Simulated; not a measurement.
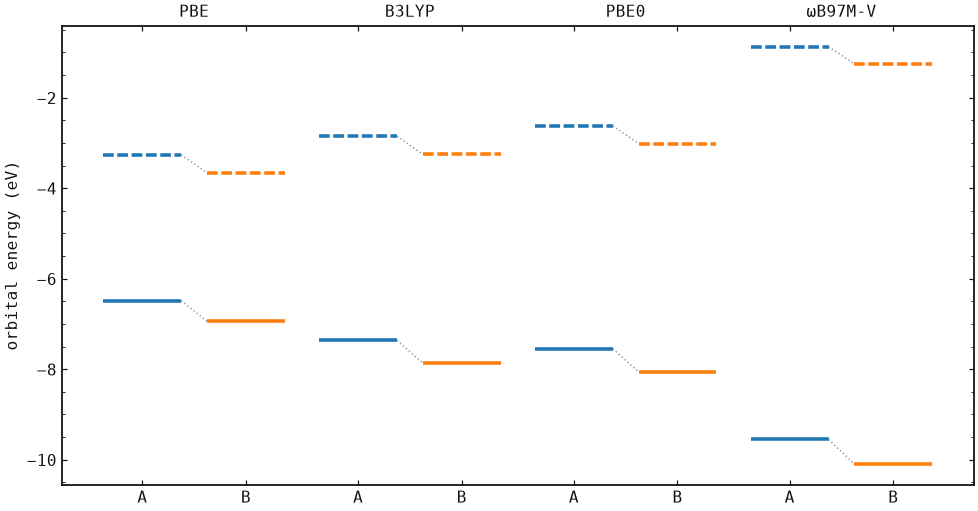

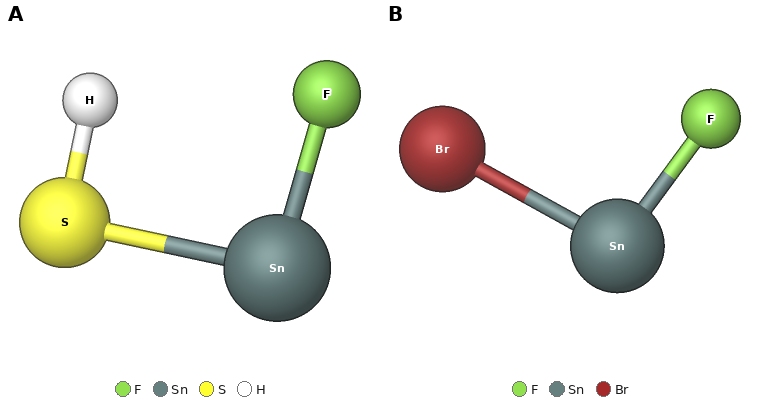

One change: A, SnHSF (SMILES [F][Sn][SH]), becomes B, SnBrF (SMILES [F][Sn][Br]). SH on Sn is replaced by Br. HOMO (solid) and LUMO (dashed) computed in def2-TZVPP at PBE0-D4/def2-TZVP geometries, both minima by their frequencies, gas phase.

What does the change do to HOMO and LUMO?

PBE: the HOMO falls by 0.46 eV, the LUMO falls by 0.40 eV, and the separation goes from 3.22 to 3.28 eV. B3LYP: the HOMO falls by 0.51 eV, the LUMO falls by 0.41 eV, and the separation goes from 4.51 to 4.61 eV. PBE0: the HOMO falls by 0.51 eV, the LUMO falls by 0.39 eV, and the separation goes from 4.93 to 5.05 eV. ωB97M-V: the HOMO falls by 0.54 eV, the LUMO falls by 0.38 eV, and the separation goes from 8.68 to 8.85 eV.

Do the functionals agree on the effect?

They agree on the direction for both levels; the HOMO shift lies between −0.54 and −0.46 eV and the LUMO shift between −0.41 and −0.38 eV, while the separations themselves differ by up to 5.6 eV between functionals.

Caveats: core potentials past krypton; spin-orbit coupling is left out, and with Sn it can shift these values.
